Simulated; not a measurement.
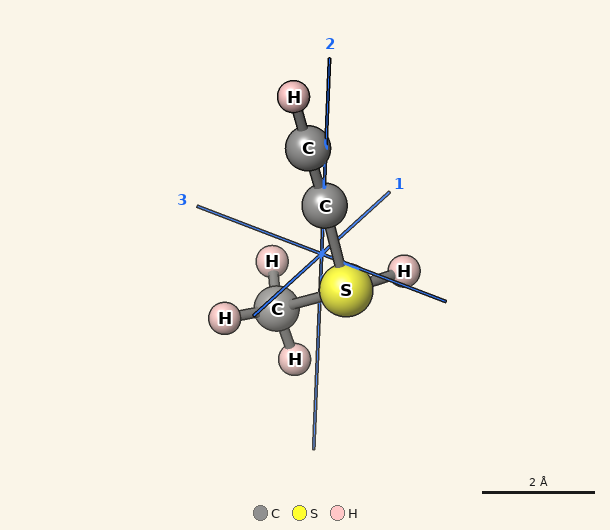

The three principal axes of inertia are drawn and numbered. Depth is shown by fading: the farther an atom, the more it takes the colour of the background. State: charge +1, singlet. Computed geometry: PBE0-D4/def2-TZVP optimisation. No frequency run is at hand to confirm it as a minimum. Masses are those of the most abundant isotopes; constants are for the rigid equilibrium geometry.

Which line is the a axis (least moment of inertia), which b and which c?

Answer. a is line 2, b is line 3, c is line 1; the moments are 31.2, 133, 158 u Å².

What kind of rotor is it, and what are its rotational constants in cm⁻¹?

Answer. An asymmetric top (C1): A = 0.540, B = 0.127, C = 0.107 cm⁻¹. Ray's parameter κ is −0.91, close to the prolate limit.

Timing: the PBE0-D4/def2-TZVP run behind this (9 atoms in its input) took 20 s of wall time on 2 threads of Arm Neoverse V2. The host was shared, and the program was a development build.
